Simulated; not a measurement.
# Relaxing 59SiO₂–41ZnO (mol %) glass with density-functional theory

A 59SiO₂–41ZnO (mol %) glass at 3.36 g/cm³. 140 atoms were held at 4000 K as a melt, then quenched to 300 K at 50 K/ps, with the pair potential of Pedone and co-workers (2006). After that the atoms were relaxed with PBE in the fixed cell. At this density PBE finds a pressure of 1.6 GPa: the cell would rather grow. The plots compare the cell that the potential left with the relaxed one, as smoothed shares.

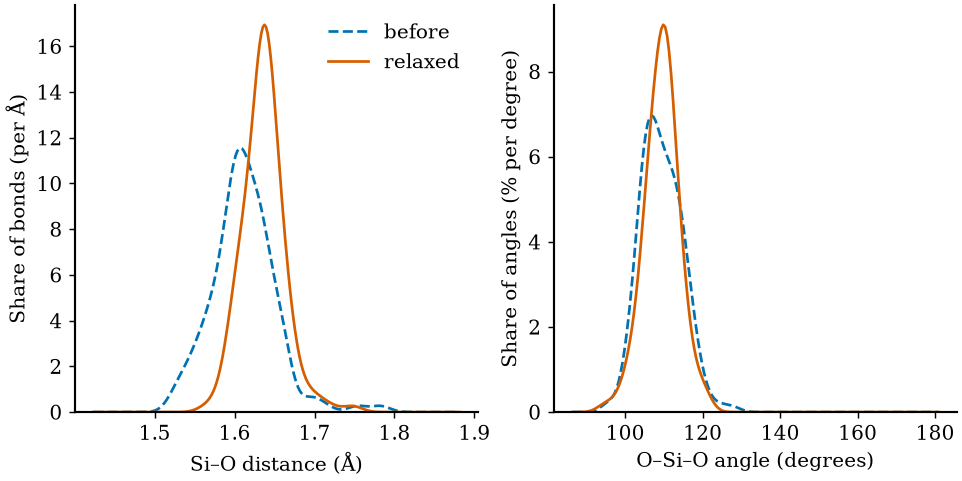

The mean Si–O bond goes from 1.612 to 1.636 Å, and its spread from 0.040 to 0.026 Å. The O–Si–O angles average 109.3° before and 109.4° after, with standard deviations of 5.3° and 4.4°. The relaxation frees 45 meV per atom. No Si atom changes its number of O neighbours.

Unless a measurement is named, the values are calculated.

Measured cost of the runs behind these results (PBE, Zn11Si16O43, 140 atoms, k-mesh 1×1×1, cutoff 420 eV), all on 8 threads of Arm Neoverse V1, shared host:

| run | wall time |
| --- | --- |
| SCF | 22 s |
| relaxation of atoms | 3.4 min |
